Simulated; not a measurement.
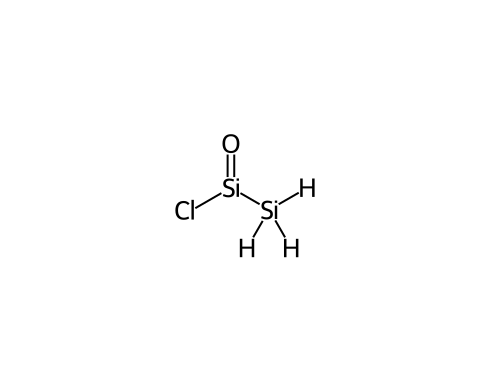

Simulated data, not a measurement (program: the program).

2D structure.

> Write the SMILES.

O=[Si]([SiH3])Cl

> What is the molecular formula?

ClH3OSi2.

> An optimisation with PBE0-D4/def2-TZVP gave a structure of which point group?

Cs.

Cost: the PBE0-D4/def2-TZVP relaxation behind this (7 atoms in its input) needed 17 s of wall time on 2 threads of Arm Neoverse V2. The host was shared, and the program was a development build.
